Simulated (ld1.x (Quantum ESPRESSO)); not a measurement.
# Bismuth: generating and testing a PAW potential

Do these settings give a usable potential? It is generated, then checked for transferability, scattering, ghosts and hardness.

Method: ld1.x (Quantum ESPRESSO) 7.5, PW91, scalar-relativistic.

**1. The design**

Typed settings, in words:

- element: bismuth (Bi, Z = 83)
- type: PAW
- frozen core: [Xe] 4f14
- valence charge: 15
- reference configuration: 5d10 6s2 6p3
- partial waves: 6s (bound): rcut 1.70, rcutus 2.20 bohr; 6s channel at -0.25 Ry: rcut 1.70, rcutus 2.20 bohr; 6p (bound): rcut 1.55, rcutus 2.00 bohr; 6p channel at -0.05 Ry: rcut 1.55, rcutus 2.00 bohr; 5d (bound): rcut 0.90, rcutus 1.20 bohr; 5d channel at 0.25 Ry: rcut 0.90, rcutus 1.20 bohr; 5f channel at 0.05 Ry: rc 1.60 bohr
- local potential: the f channel
- core correction: not asked for
- augmentation charge: PSQ, inside the norm-conserving radii

An earlier all-electron run gives the scale for the radii.

All-electron outer shells of the reference configuration (PW91, scalar-relativistic, ld1.x):

```csv
shell,level (eV),outermost node (bohr),outermost maximum (bohr)
4f,-152.69,–,0.34
5p,-95.90,0.48,0.86
5d,-27.11,0.51,1.03
6s,-14.55,0.98,1.88
6p,-4.62,1.14,2.44
```

**2. Generating the potential**

Input file Bi.in:

```
 &input
   title='Bi', zed=83., rel=1, dft='PW91', iswitch=3,
   config='[Xe] 4f14 5d10 5f-2 6s2 6p3',
   nld=4, rlderiv=2.40, eminld=-4.0, emaxld=5.0, deld=0.02
 /
 &inputp
   pseudotype=3, lpaw=.true., tm=.true., lloc=3,
   nlcc=.false.,
   which_augfun='PSQ', rmatch_augfun_nc=.true.,
   file_pseudopw='Bi.UPF', file_wfcaegen='ae.wfc', file_wfcncgen='nc.wfc', file_beta='beta', file_chi='chi', file_wfcusgen='us.wfc'
 /
7
6S  1  0   2.00   0.00  1.70  2.20  0.0
6S  1  0   0.00  -0.25  1.70  2.20  0.0
6P  2  1   3.00   0.00  1.55  2.00  0.0
6P  2  1   0.00  -0.05  1.55  2.00  0.0
5D  3  2  10.00   0.00  0.90  1.20  0.0
5D  3  2   0.00   0.25  0.90  1.20  0.0
5F  4  3  -2.00   0.05  1.60  1.60  0.0
 &test
   configts(1)='5d10 6s2 6p3'
 /
```

Started as:

```bash
$ ld1.x < Bi.in > Bi.out
```

The output, Bi.out (without the banner and most projector matrices):

```text
     Program LD1 v.7.5
     --------------------------- All-electron run ----------------------------

     Bi
     scalar relativistic calculation

     atomic number is 83.00
     dft =PW91   lsd =0 sic =0 latt =0  beta=0.20 tr2=1.0E-14
     Exchange-correlation= PW91
                           (   1   4   2   2   0   0   0)
     mesh =1283 r(mesh) = 100.09897 a.u. xmin = -7.00 dx = 0.01250
     1 Ry =  13.60569312 eV, c = 137.03599908

     n l     nl                  e(Ry)          e(Ha)          e(eV)
     1 0     1S 1( 2.00)     -6666.0217     -3333.0108    -90695.8455
     2 0     2S 1( 2.00)     -1197.6936      -598.8468    -16295.4511
     2 1     2P 1( 6.00)     -1024.2966      -512.1483    -13936.2657
     3 0     3S 1( 2.00)      -289.1082      -144.5541     -3933.5172
     3 1     3P 1( 6.00)      -239.5857      -119.7929     -3259.7298
     4 0     4S 1( 2.00)       -66.3561       -33.1780      -902.8203
     4 1     4P 1( 6.00)       -50.1346       -25.0673      -682.1155
     3 2     3D 1(10.00)      -189.9130       -94.9565     -2583.8984
     5 0     5S 1( 2.00)       -11.6036        -5.8018      -157.8750
     5 1     5P 1( 6.00)        -7.0488        -3.5244       -95.9043
     4 2     4D 1(10.00)       -31.6145       -15.8072      -430.1371
     4 3     4F 1(14.00)       -11.2223        -5.6111      -152.6872
     5 2     5D 1(10.00)        -1.9927        -0.9964       -27.1124
     6 0     6S 1( 2.00)        -1.0694        -0.5347       -14.5501
     6 1     6P 1( 3.00)        -0.3397        -0.1698        -4.6216

     final scf error:  8.6E-15 reached in  25 iterations

     Etot =  -43065.424124 Ry,  -21532.712062 Ha, -585934.944847 eV

     Ekin =   48868.688010 Ry,   24434.344005 Ha,  664892.372392 eV
     Encl = -107667.196658 Ry,  -53833.598329 Ha,-1464886.837143 eV
     Eh   =   16526.054644 Ry,    8263.027322 Ha,  224848.428022 eV
     Exc  =    -792.970121 Ry,    -396.485060 Ha,  -10788.908118 eV

     normalization and overlap integrals

     s(1S/1S) =  1.000000  <r> =   0.0158  <r2> =    0.0003  r(max) =   0.0096
     s(2S/2S) =  1.000000  <r> =   0.0665  <r2> =    0.0052  r(max) =   0.0561
     s(2P/2P) =  1.000000  <r> =   0.0605  <r2> =    0.0045  r(max) =   0.0471
     s(3S/3S) =  1.000000  <r> =   0.1716  <r2> =    0.0337  r(max) =   0.1582
     s(3P/3P) =  1.000000  <r> =   0.1737  <r2> =    0.0350  r(max) =   0.1582
     s(4S/4S) =  1.000000  <r> =   0.3770  <r2> =    0.1603  r(max) =   0.3565
     s(4P/4P) =  1.000000  <r> =   0.4026  <r2> =    0.1841  r(max) =   0.3748
     s(3D/3D) =  1.000000  <r> =   0.1575  <r2> =    0.0290  r(max) =   0.1295
     s(5S/5S) =  1.000000  <r> =   0.8306  <r2> =    0.7726  r(max) =   0.7739
     s(5P/5P) =  1.000000  <r> =   0.9479  <r2> =    1.0127  r(max) =   0.8553
     s(4D/4D) =  1.000000  <r> =   0.4225  <r2> =    0.2059  r(max) =   0.3795
     s(4F/4F) =  1.000000  <r> =   0.4410  <r2> =    0.2321  r(max) =   0.3434
     s(5D/5D) =  1.000000  <r> =   1.2349  <r2> =    1.7669  r(max) =   1.0316
     s(6S/6S) =  1.000000  <r> =   2.1710  <r2> =    5.3388  r(max) =   1.8798
     s(6P/6P) =  1.000000  <r> =   3.0556  <r2> =   10.8520  r(max) =   2.4441

     ------------------------ End of All-electron run ------------------------

     --------------------- Generating PAW atomic setup --------------------

      Generating local pot.: lloc=3, matching radius rcloc =   1.6000

      Computing core charge for PAW:

       r > 0.86 : true rho core
       r < 0.86 : rho core = a sin(br)/r    a=  31.58  b=   2.87

      Integrated core pseudo-charge :  14.89
      Wfc-us  6S rcutus= 2.184  Estimated cut-off energy=     9.94 Ry
      Wfc-us  6S rcutus= 2.184  Estimated cut-off energy=    11.59 Ry
      Wfc-us  6P rcutus= 1.976  Estimated cut-off energy=    18.10 Ry
      Wfc-us  6P rcutus= 1.976  Estimated cut-off energy=    18.41 Ry
      Wfc-us  5D rcutus= 1.199  Estimated cut-off energy=    79.12 Ry
      Wfc-us  5D rcutus= 1.199  Estimated cut-off energy=    84.67 Ry

     Required augmentation: PSQ   radius:    2.200000

     Q pseudized with Bessel functions
     Expected ecutrho=     476.4528 due to l1=  2   l2=  2

     Estimated PAW energy = -909.941109 Ryd

     The PAW screened D coefficients
     5.08362     3.84604     0.00000     0.00000     0.00000     0.00000
     3.84604     2.91454     0.00000     0.00000     0.00000     0.00000
     0.00000     0.00000     0.35018     0.45402     0.00000     0.00000
     0.00000     0.00000     0.45402     0.58831     0.00000     0.00000
     0.00000     0.00000     0.00000     0.00000     0.45160     0.33654
     0.00000     0.00000     0.00000     0.00000     0.33654     0.24867

     The PAW descreened D coefficients (US)
     2.00188     1.42356     0.00000     0.00000     0.00000     0.00000
     1.42356     1.00930     0.00000     0.00000     0.00000     0.00000
     0.00000     0.00000     1.27423     1.59489     0.00000     0.00000
     0.00000     0.00000     1.59489     1.99616     0.00000     0.00000
     0.00000     0.00000     0.00000     0.00000     0.00010    -0.02192
     0.00000     0.00000     0.00000     0.00000    -0.02192    -0.02589

     ------------------- End of pseudopotential generation -------------------

     [... the all-electron block is printed once more ...]


     Computing logarithmic derivative in   2.39870
     Computing logarithmic derivative in   2.39870
     Computing the partial wave expansion
     R is outside the sphere for l=    0 j= 0.00
     R is outside the sphere for l=    0 j= 0.00
     R is outside the sphere for l=    1 j= 0.00
     R is outside the sphere for l=    1 j= 0.00
     R is outside the sphere for l=    2 j= 0.00
     R is outside the sphere for l=    2 j= 0.00
       no projector for channel:   3

     ---------------------- Testing the pseudopotential ----------------------

     Bi
     scalar relativistic calculation

     atomic number is 83.00   valence charge is 15.00
     dft = SLA  PW   GGX  GGC   lsd =0 sic =0 latt =0  beta=0.20 tr2=1.0E-14
     mesh =1283 r(mesh) = 100.09897 xmin = -7.00 dx = 0.01250

     n l     nl             e AE (Ry)        e PS (Ry)    De AE-PS (Ry)
     3 2     5D   1(10.00)       -1.99273       -1.99268       -0.00005
     1 0     6S   1( 2.00)       -1.06941       -1.06937       -0.00004
     2 1     6P   1( 3.00)       -0.33968       -0.33963       -0.00005

     eps = 9.3E-15  iter = 14

     Etot =  -43065.424124 Ry,  -21532.712062 Ha, -585934.944847 eV
     Etotps =  -909.940787 Ry,    -454.970393 Ha,  -12380.375106 eV

     Ekin =     297.279456 Ry,     148.639728 Ha,    4044.693048 eV
     Encl =    -538.175824 Ry,    -269.087912 Ha,   -7322.255102 eV
     Ehrt =     123.925210 Ry,      61.962605 Ha,    1686.088384 eV
     Ecxc =    -792.969630 Ry,    -396.484815 Ha,  -10788.901436 eV

     ---------------------- End of pseudopotential test ----------------------
```

Wall time 3.8 s (1 thread, shared host). This counts the later configuration tests of the new file too.

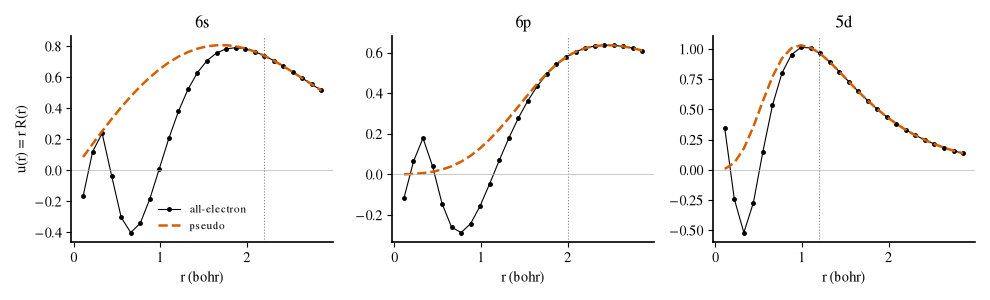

Bound waves of the atom and their pseudo partners (6s, 6p, 5d), with the matching radii dotted. The curves join 26 sampled radii, too few to resolve the innermost nodes.

**3. Configuration tests**

Input file Bi.test.in:

```
 &input
   title='Bi', zed=83., rel=1, dft='PW91', iswitch=2,
   config='[Xe] 4f14 5d10 5f-2 6s2 6p3'
 /
 &test
   file_pseudo='Bi.UPF', nconf=8,
   configts(1)='5d10 6s2 6p3',
   configts(2)='5d10 6s2 6p2',
   configts(3)='5d10 6s2 6p1',
   configts(4)='5d10 6s2 6p0',
   configts(5)='5d10 6s0 6p5',
   configts(6)='5d10 6s1 6p4',
   configts(7)='5d9 6s2 6p3',
   configts(8)='5d10 6s1 6p0'
 /
```

Started as:

```bash
$ ld1.x < Bi.test.in > Bi.test.out
```

Bi.test.out, the pseudopotential blocks:

```text
     ---------------------- Testing the pseudopotential ----------------------

     Bi
     scalar relativistic calculation

     atomic number is 83.00   valence charge is 15.00
     dft =SLA  PW   GGX  GGC   lsd =0 sic =0 latt =0  beta=0.20 tr2=1.0E-14
     mesh =1283 r(mesh) = 100.09897 xmin = -7.00 dx = 0.01250

     n l     nl             e AE (Ry)        e PS (Ry)    De AE-PS (Ry)
     3 2     5D   1(10.00)       -1.99273       -1.99268       -0.00005
     1 0     6S   1( 2.00)       -1.06941       -1.06937       -0.00004
     2 1     6P   1( 3.00)       -0.33968       -0.33963       -0.00005

     eps = 5.7E-15  iter = 14

     Etot =  -43065.424124 Ry,  -21532.712062 Ha, -585934.944847 eV
     Etotps =  -909.940784 Ry,    -454.970392 Ha,  -12380.375071 eV

     Ekin =     297.279458 Ry,     148.639729 Ha,    4044.693082 eV
     Encl =    -538.175823 Ry,    -269.087911 Ha,   -7322.255089 eV
     Ehrt =     123.925210 Ry,      61.962605 Ha,    1686.088371 eV
     Ecxc =    -792.969630 Ry,    -396.484815 Ha,  -10788.901436 eV

     ---------------------- End of pseudopotential test ----------------------

     ---------------------- Testing the pseudopotential ----------------------

     Bi
     [...]
     n l     nl             e AE (Ry)        e PS (Ry)    De AE-PS (Ry)
     3 2     5D   1(10.00)       -2.58997       -2.59015        0.00019
     1 0     6S   1( 2.00)       -1.63186       -1.63181       -0.00005
     2 1     6P   1( 2.00)       -0.84579       -0.84568       -0.00010

     eps = 6.8E-15  iter = 14

     Etot =  -43064.838141 Ry,  -21532.419070 Ha, -585926.972133 eV
     Etotps =  -909.354622 Ry,    -454.677311 Ha,  -12372.399932 eV
     dEtot_ae =       0.585984 Ry
     dEtot_ps =       0.586162 Ry,   Delta E=      -0.000178 Ry

     [...]
     ---------------------- End of pseudopotential test ----------------------

     ---------------------- Testing the pseudopotential ----------------------

     Bi
     [...]
     n l     nl             e AE (Ry)        e PS (Ry)    De AE-PS (Ry)
     3 2     5D   1(10.00)       -3.27766       -3.27854        0.00088
     1 0     6S   1( 2.00)       -2.26477       -2.26480        0.00003
     2 1     6P   1( 1.00)       -1.41675       -1.41664       -0.00011

     eps = 7.4E-15  iter =119

     Etot =  -43063.711957 Ry,  -21531.855978 Ha, -585911.649618 eV
     Etotps =  -908.228137 Ry,    -454.114069 Ha,  -12357.073321 eV
     dEtot_ae =       1.712168 Ry
     dEtot_ps =       1.712647 Ry,   Delta E=      -0.000479 Ry

     [...]
     ---------------------- End of pseudopotential test ----------------------

     ---------------------- Testing the pseudopotential ----------------------

     Bi
     [...]
     n l     nl             e AE (Ry)        e PS (Ry)    De AE-PS (Ry)
     3 2     5D   1(10.00)       -4.03415       -4.03621        0.00205
     1 0     6S   1( 2.00)       -2.94826       -2.94835        0.00009
     2 1     6P   1( 0.00)       -2.03728       -2.03706       -0.00021

     eps = 3.5E-15  iter = 28

     Etot =  -43061.989604 Ry,  -21530.994802 Ha, -585888.215818 eV
     Etotps =  -906.505106 Ry,    -453.252553 Ha,  -12333.630285 eV
     dEtot_ae =       3.434520 Ry
     dEtot_ps =       3.435678 Ry,   Delta E=      -0.001158 Ry

     [...]
     ---------------------- End of pseudopotential test ----------------------

     ---------------------- Testing the pseudopotential ----------------------

     Bi
     [...]
     n l     nl             e AE (Ry)        e PS (Ry)    De AE-PS (Ry)
     3 2     5D   1(10.00)       -2.22416       -2.22428        0.00012
     1 0     6S   1( 0.00)       -1.21473       -1.21447       -0.00025
     2 1     6P   1( 5.00)       -0.43479       -0.43475       -0.00004

     eps = 3.7E-15  iter = 14

     Etot =  -43063.913397 Ry,  -21531.956699 Ha, -585914.390356 eV
     Etotps =  -908.430076 Ry,    -454.215038 Ha,  -12359.820839 eV
     dEtot_ae =       1.510727 Ry
     dEtot_ps =       1.510708 Ry,   Delta E=       0.000019 Ry

     [...]
     ---------------------- End of pseudopotential test ----------------------

     ---------------------- Testing the pseudopotential ----------------------

     Bi
     [...]
     n l     nl             e AE (Ry)        e PS (Ry)    De AE-PS (Ry)
     3 2     5D   1(10.00)       -2.11174       -2.11177        0.00003
     1 0     6S   1( 1.00)       -1.14494       -1.14483       -0.00010
     2 1     6P   1( 4.00)       -0.38909       -0.38905       -0.00004

     eps = 2.5E-15  iter = 44

     Etot =  -43064.681304 Ry,  -21532.340652 Ha, -585924.838267 eV
     Etotps =  -909.197889 Ry,    -454.598944 Ha,  -12370.267460 eV
     dEtot_ae =       0.742820 Ry
     dEtot_ps =       0.742896 Ry,   Delta E=      -0.000076 Ry

     [...]
     ---------------------- End of pseudopotential test ----------------------

     ---------------------- Testing the pseudopotential ----------------------

     Bi
     [...]
     n l     nl             e AE (Ry)        e PS (Ry)    De AE-PS (Ry)
     3 2     5D   1( 9.00)       -2.93617       -2.94396        0.00779  !
     1 0     6S   1( 2.00)       -1.79710       -1.79771        0.00062
     2 1     6P   1( 3.00)       -0.94701       -0.94756        0.00054

     eps = 6.9E-15  iter = 22

     Etot =  -43062.972080 Ry,  -21531.486040 Ha, -585901.583079 eV
     Etotps =  -907.484778 Ry,    -453.742389 Ha,  -12346.959407 eV
     dEtot_ae =       2.452045 Ry
     dEtot_ps =       2.456006 Ry,   Delta E=      -0.003961 Ry

     [...]
     ---------------------- End of pseudopotential test ----------------------

     ---------------------- Testing the pseudopotential ----------------------

     Bi
     [...]
     n l     nl             e AE (Ry)        e PS (Ry)    De AE-PS (Ry)
     3 2     5D   1(10.00)       -4.96383       -4.96746        0.00364
     1 0     6S   1( 1.00)       -3.75161       -3.75066       -0.00095
     2 1     6P   1( 0.00)       -2.76223       -2.76092       -0.00131

     eps = 4.9E-15  iter = 48

     Etot =  -43058.643731 Ry,  -21529.321866 Ha, -585842.692902 eV
     Etotps =  -903.158347 Ry,    -451.579174 Ha,  -12288.095311 eV
     dEtot_ae =       6.780393 Ry
     dEtot_ps =       6.782437 Ry,   Delta E=      -0.002044 Ry

     [...]
     ---------------------- End of pseudopotential test ----------------------
```

Excitation and ionisation energies from 5d10 6s2 6p3, with the error of the potential.

| valence configuration | charge | ΔE all-electron (eV) | error AE − PS (meV) |
| --- | --- | --- | --- |
| 5d10 6s2 6p2 | +1 | 7.973 | -2.4 |
| 5d10 6s2 6p1 | +2 | 23.295 | -6.5 |
| 5d10 6s2 6p0 | +3 | 46.729 | -16 |
| 5d10 6s0 6p5 | 0 | 20.554 | +0.3 |
| 5d10 6s1 6p4 | 0 | 10.107 | -1.0 |
| 5d9 6s2 6p3 | +1 | 33.362 | -54 |
| 5d10 6s1 6p0 | +4 | 92.252 | -28 |

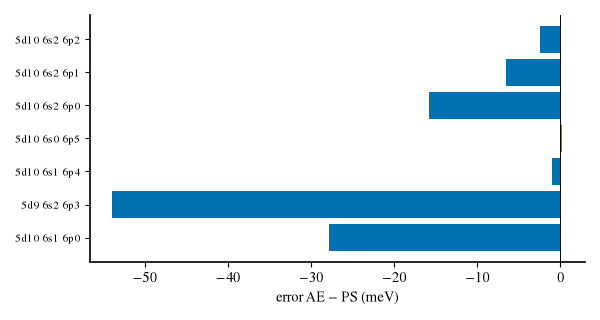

Error of the potential in each test configuration.

**4. Scattering by logarithmic derivatives**

Taken from the files of the generation run. The phase is arctan(r·u′/u) with u = r·R, unwrapped, with energies in Ry. A pole is an energy at which the radial function vanishes at the test radius. The pseudo phase is shifted by a multiple of π to meet the all-electron one at the reference energy. Levels narrower than the energy grid can be missing from the poles. The last column is the largest difference on the grid between −1 and +1 Ry.

| channel | radius (bohr) | reference (Ry) | poles AE | poles PS | window around the reference with phases within 0.05 rad (Ry) | largest difference near zero (rad) |
| --- | --- | --- | --- | --- | --- | --- |
| s | 2.40 | -1.07 | 0.71 | 0.71 | below 4.5 | 0.000 |
| p | 2.40 | -0.34 | 2.78 | 2.78 | the whole range | 0.000 |
| d | 2.40 | -1.99 | -1.79 | -1.79 | the whole range | 0.000 |
| f | 2.40 | 0.05 | 3.18 | 3.18 | the whole range | 0.000 |

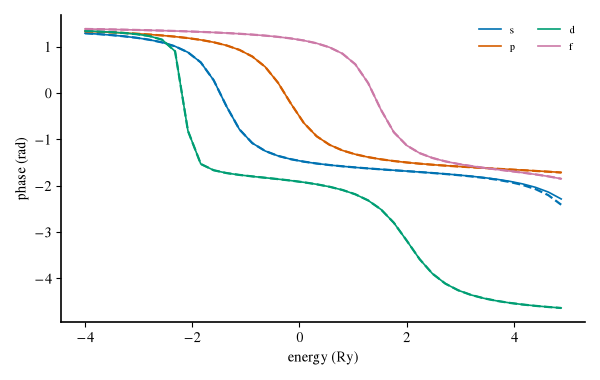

Phases by channel: all-electron solid, pseudo dashed.

**5. Cutoff and ghost test in a Bessel basis**

A separate test, outside the generator: the pseudo-atom's Hamiltonian at the reference potential is diagonalised in spherical Bessel functions j_l(qr) that vanish at 20 bohr, with q² up to the cutoff.

All-electron valence levels (Ry): 6s -1.0694, 6p -0.3397, 5d -1.9927. The lowest levels of each channel (Ry) by cutoff; the last column sums, over occupied levels, occupation times the distance from the level at 400 Ry. A positive value at high cutoff is not a bound level.

| cutoff (Ry) | s #1 | s #2 | p #1 | p #2 | d #1 | f #1 | Σ f·Δε (mRy) |
| --- | --- | --- | --- | --- | --- | --- | --- |
| 8 | -1.0693 | -0.0521 | -0.3601 | 0.0203 | -0.2532 | 0.1131 | 17457.8 |
| 12 | -2.7863 | -1.0687 | -1.4768 | -0.3307 | -0.6193 | 0.1131 | 13764.2 |
| 21 | -11.4676 | -1.0694 | -5.0611 | -0.3395 | -1.3247 | 0.1131 | 6682.8 |
| 30 | -13.3573 | -1.0695 | -5.7904 | -0.3397 | -1.6890 | 0.1131 | 3038.8 |
| 45 | -13.8114 | -1.0695 | -6.0322 | -0.3397 | -1.9392 | 0.1131 | 537.2 |
| 55 | -13.8230 | -1.0695 | -6.0508 | -0.3397 | -1.9797 | 0.1131 | 131.5 |
| 80 | -13.8253 | -1.0695 | -6.0543 | -0.3397 | -1.9923 | 0.1131 | 6.2 |
| 100 | -13.8285 | -1.0695 | -6.0544 | -0.3397 | -1.9924 | 0.1131 | 4.8 |
| 140 | -13.8290 | -1.0695 | -6.0546 | -0.3397 | -1.9928 | 0.1131 | 0.8 |
| 180 | -13.8291 | -1.0695 | -6.0546 | -0.3397 | -1.9928 | 0.1131 | 0.6 |
| 400 | -13.8291 | -1.0695 | -6.0546 | -0.3397 | -1.9929 | 0.1131 | 0.0 |

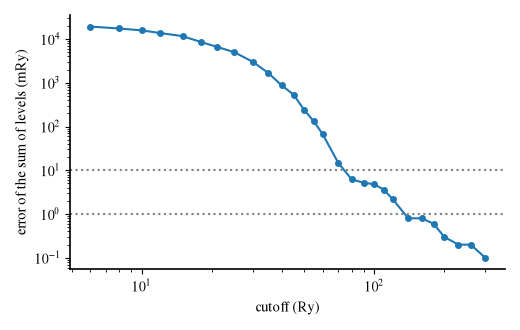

Occupation-weighted error of the valence levels against the cutoff; the dotted lines mark 10 and 1 mRy.

The sum stays within 10 mRy from 80 Ry and within 1 mRy from 140 Ry. The sum leaves out empty levels, which can need more. Ghost test: ghost states, bound below the all-electron valence or empty levels of the same l: s at -188.2 eV, p at -82.4 eV.

**6. Outcome**

| quantity | value |
| --- | --- |
| cutoffs for 10 and 1 mRy, occupied levels | 80 Ry and 140 Ry |
| bound ghosts | s at -188.15 eV, p at -82.38 eV |
| largest test error (AE − PS) | -54 meV, for 5d9 6s2 6p3 |
| largest phase difference near zero energy, channels read | 0.000 rad |
| lowest eigenvalue of the overlap (Bessel basis) | 0.182 (s) |
| density cutoff estimated by the generator | 476 Ry |

What this shows: It has a bound ghost (s, p), a state that the atom doesn't have, and that rules the file out. By total energies transferability is fair: the largest error is 54 meV on 33.4 eV, for 5d9 6s2 6p3. It counts as hard, with 80 Ry needed at the looser tolerance. The slowest occupied level is 5d: taken alone it needs 80 Ry to come within 1 mRy, against 15 Ry for 6p. Near zero energy the phases of the channels with partial waves agree within 0.001 rad.
